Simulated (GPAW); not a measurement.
# BN in line between two Pd chains: transmission at several levels, part 2 of 2

How well does BN in line between two Pd chains conduct at low bias, and how far do basis and functional move the answer?

GPAW 26.7.0; GPAW LCAO, PAW setups; Landauer transmission from Green's functions with principal layers (ASE), zero bias.

So far, transmission at the Fermi level (one spin): step 2 (double-zeta polarised basis, PBE, GPAW) 2.66; step 3 (basis szp(dzp), PBE, GPAW) 2.72; step 4 (basis sz(dzp), PBE, GPAW) 2.72; step 5 (LDA) 2.62.

## (8) Density threshold 1e-06: conv = 1e-06

The Hamiltonian is taken from the last density. The density threshold is one of the tests that end the cycle; the energy must settle too, so a loose value may not be the test that decides.

This step: GPAW LCAO, PAW setups; Landauer transmission from Green's functions with principal layers (ASE), zero bias (GPAW 26.7.0).

run.py

```python
import json
import numpy as np
from ase import Atoms
from ase.transport.calculators import TransportCalculator
from gpaw import GPAW, FermiDirac
from gpaw.lcao.tools import get_lcao_hamiltonian
from scipy.linalg import eigh

# The junction with lead layers at both ends, along the third cell vector
device = Atoms(
    ['Pd', 'Pd', 'Pd', 'Pd', 'Pd', 'Pd', 'Pd', 'B', 'N', 'Pd', 'Pd', 'Pd', 'Pd', 'Pd', 'Pd', 'Pd'],
    positions=[
        [4.50000, 4.50000, 1.25000],
        [4.50000, 4.50000, 3.75000],
        [4.50000, 4.50000, 6.25000],
        [4.50000, 4.50000, 8.75000],
        [4.50000, 4.50000, 11.25000],
        [4.50000, 4.50000, 13.75000],
        [4.50000, 4.50000, 16.25000],
        [4.50000, 4.50000, 18.26060],
        [4.50000, 4.50000, 19.54060],
        [4.50000, 4.50000, 21.37500],
        [4.50000, 4.50000, 23.87500],
        [4.50000, 4.50000, 26.37500],
        [4.50000, 4.50000, 28.87500],
        [4.50000, 4.50000, 31.37500],
        [4.50000, 4.50000, 33.87500],
        [4.50000, 4.50000, 36.37500]],
    cell=[[9.0, 0.0, 0.0], [0.0, 9.0, 0.0], [0.0, 0.0, 37.625]],
    pbc=True)

# One principal layer of the lead: the first 5 atoms of the device
lead = Atoms(
    ['Pd', 'Pd', 'Pd', 'Pd', 'Pd'],
    positions=[
        [4.50000, 4.50000, 1.25000],
        [4.50000, 4.50000, 3.75000],
        [4.50000, 4.50000, 6.25000],
        [4.50000, 4.50000, 8.75000],
        [4.50000, 4.50000, 11.25000]],
    cell=[[9.0, 0.0, 0.0], [0.0, 9.0, 0.0], [0.0, 0.0, 12.5]],
    pbc=True)

settings = dict(mode='lcao', basis='dzp', xc='PBE', h=0.18,
                occupations=FermiDirac(0.1), maxiter=250,
                mixer=dict(beta=0.1, nmaxold=8, weight=100.0),
                convergence=dict(density=1e-06))
energies = np.arange(-3, 3 + 1e-9, 0.075)
eta = 0.0001
n1, n2 = 1, 1
# k and -k transmit alike, so half of the mesh across the current serves
mesh = [(i, j) for i in range(n1) for j in range(n2) if (i, j) <= (-i % n1, -j % n2)]
weights = np.array([1 if (i, j) == (-i % n1, -j % n2) else 2 for i, j in mesh]) / (n1 * n2)

# [... helper functions left out ...]
fermi_lead = ground_state(lead, (1, 1, 9), 'lead.txt')
fermi_device = ground_state(device, (1, 1, 2), 'device.txt')
# [... loop over the mesh left out, but for ...]
        # Shift the lead onto the potential of the device's first layer
        shift = ((H[:, 0, 0] - H0[:, 0, 0]) / S0[0, 0]).real.mean()
# [...]
kT = 8.617333e-5 * 500
bias = [0.1, 0.2, 0.5, 1.0, 1.5, 2.0]
# [... integrals and printing left out ...]
```

Launch:

```console
$ OMP_NUM_THREADS=1 OPENBLAS_NUM_THREADS=1 python run.py
```

The log of the run:

```text
basis functions: device 404, principal layer 135
Fermi level: lead -4.0193 eV, device -4.1372 eV; lead shifted by -0.0002 eV
largest coupling past the next layer 1.07e-04 eV, largest misfit of the first layer 0.205 eV
  E-E_F (eV)   T (one spin)  channels
    -3.000    9.0970e-02    1.0000
    -2.925    9.3060e-02    1.0000
    -2.850    9.4788e-02    1.0000
    -2.775    9.6153e-02    1.0000
    -2.700    9.7176e-02    1.0000
    -2.625    1.6087e-01    3.0000
    -2.550    5.6226e-01    3.0000
    -2.475    9.7880e-01    3.0000
    -2.400    1.1748e+00    3.0000
    -2.325    1.1771e+00    3.0000
    -2.250    1.1400e+00    3.0000
    -2.175    1.1122e+00    3.0000
    -2.100    1.0898e+00    3.0000
    -2.025    1.0644e+00    3.0000
    -1.950    1.0360e+00    3.0000
    -1.875    1.0113e+00    3.0000
[...]
2.475    2.9476e-02    1.0000
     2.550    2.9008e-02    1.0000
     2.625    2.8559e-02    1.0000
     2.700    2.8126e-02    1.0000
     2.775    2.7705e-02    1.0000
     2.850    2.7294e-02    1.0000
     2.925    2.6891e-02    1.0000
     3.000    2.6491e-02    1.0000
conductance at 500 K: 2.4651 G0 a cell; thermopower 16.89 uV/K
current from the zero-bias T(E) at 0.1 V: 18.874 uA
current from the zero-bias T(E) at 0.2 V: 36.455 uA
current from the zero-bias T(E) at 0.5 V: 77.459 uA
current from the zero-bias T(E) at 1.0 V: 124.98 uA
current from the zero-bias T(E) at 1.5 V: 157.72 uA
current from the zero-bias T(E) at 2.0 V: 182.37 uA
```

The job ended after 9.3 min (1 thread of Arm Neoverse V2, shared host; peak memory 2.3 GiB).

This step gave:

```yaml
conductance: 2.465 G₀
largest_coupling_past_the_next_principal_layer: 1.07e-4 eV
largest_misfit_of_the_first_principal_layer: 0.2052 eV
shift_that_aligns_the_lead: -2.47e-4 eV
transmission_at_the_fermi_level_one_spin: 2.656
```

One spin. Transmission, zone mean against energy, zero at the Fermi level:

```
energy (eV)  transmission, zone mean
     -3.000                   0.0910
     -2.475                    0.979
     -2.025                     1.06
     -1.500                     1.07
     -0.975                     1.12
     -0.525                     1.80
      0.000                     2.66
      0.525                    0.164
      0.975                   0.0596
      1.500                   0.0402
      2.025                   0.0330
      2.475                   0.0295
      3.000                   0.0265
```

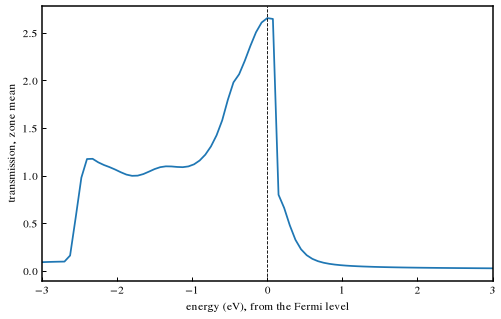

Transmission, zone mean against energy.

Crossings of the lead's bands, unfolded to its shortest repeat. The open channels, zone mean by energy, zero at the Fermi level:

| energy (eV) | open channels, zone mean |
| --- | --- |
| -3.000 | 1 |
| -2.475 | 3 |
| -2.025 | 3 |
| -1.500 | 3 |
| -0.975 | 5 |
| -0.525 | 5 |
| 0.000 | 4 |
| 0.525 | 1 |
| 0.975 | 1 |
| 1.500 | 1 |
| 2.025 | 1 |
| 2.475 | 1 |
| 3.000 | 1 |

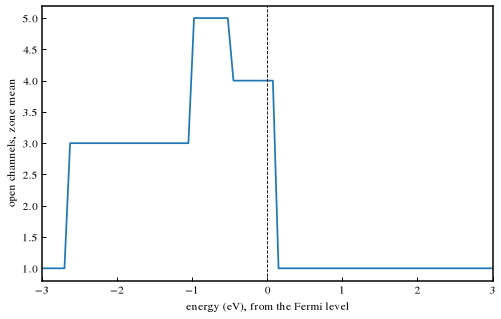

Open channels, zone mean, plotted against energy.

Not self-consistent under bias; the bias window is split evenly. Current through one cell, from the zero-bias transmission against bias:

```
bias (V)  current through one cell, from the zero-bias transmission (μA)
   0.100                                                            18.9
   0.200                                                            36.5
   0.500                                                            77.5
   1.000                                                             125
   1.500                                                             158
   2.000                                                             182
```

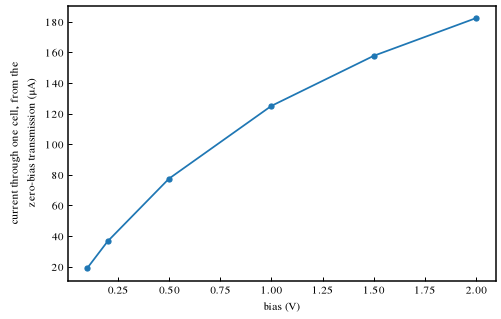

Current through one cell, from the zero-bias transmission against bias.

The transmission of the three most open eigenchannels by energy, zero at the Fermi level:

```csv
energy (eV),channel 1,channel 2,channel 3
-3.000,0.0910,1.9e-7,0
-2.475,0.440,0.440,0.0980
-2.025,0.486,0.486,0.0932
-1.500,0.490,0.490,0.0888
-0.975,0.496,0.496,0.127
-0.525,0.669,0.669,0.459
0.000,0.916,0.916,0.823
0.525,0.164,2.8e-7,0
0.975,0.0596,3.0e-7,0
1.500,0.0402,3.2e-7,0
2.025,0.0330,3.4e-7,0
2.475,0.0295,3.6e-7,0
3.000,0.0265,3.9e-7,0
```

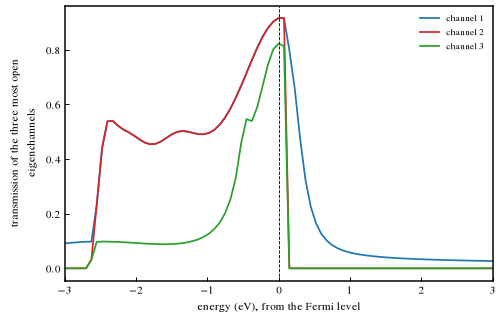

Transmission of the three most open eigenchannels against energy.

The conductance equals that of the dzp run to 0.2 %.

## (9) What came out

| Property | Result |
| --- | --- |
| conductance | 2.47 G₀ |
| transmission at the Fermi level, mean of the spins | 2.66 |
| open channels of the lead there | 4 |

In words: In the dzp basis the junction conducts 2.47 G₀ at 500 K, with T = 2.66 a spin at the Fermi level; no smaller basis tried comes within 10 % of that conductance. The scatterer reflects about 33 % of the incoming channels at the Fermi level. At the Fermi level the three most open eigenchannels pass 0.92, 0.92 and 0.82. Measured against the first run (dzp), the nearest curve is that of dzp-LDA (r.m.s. 0.026) and the farthest that of szp (0.25). Over the compared runs wall time goes from 193 s (sz) to 393 s (dzp), on a shared host. The geometry was built from estimated bond lengths and not relaxed, so the numbers describe this model structure. The run had no spin polarisation, so a magnetic state, which chains and small molecules with open shells often have, wasn't tested. An evenly spaced straight chain is an idealisation: free chains tend to dimerise, zigzag or, where a band edge lies near the Fermi level, turn magnetic. The currents use the zero-bias T(E) throughout, which holds only while the bias is small against the distance to the nearest feature. Within about eight thermal energies of the Fermi level ln T(E) bends sharply from one computed energy to the next, or the lead's channel count changes, so the thermal averages, above all the thermopower, rest on an interpolation that may be rough.

[Logs are printed without paths, hosts, clocks, repeated set-up lines and the standing remarks that a program may print on its own settings, such as how far it seeks lower states.]

[Hosts, paths, dates, database ids (printed as entryN), source tags and the programs' standing remarks are cut or masked in the printed files.]
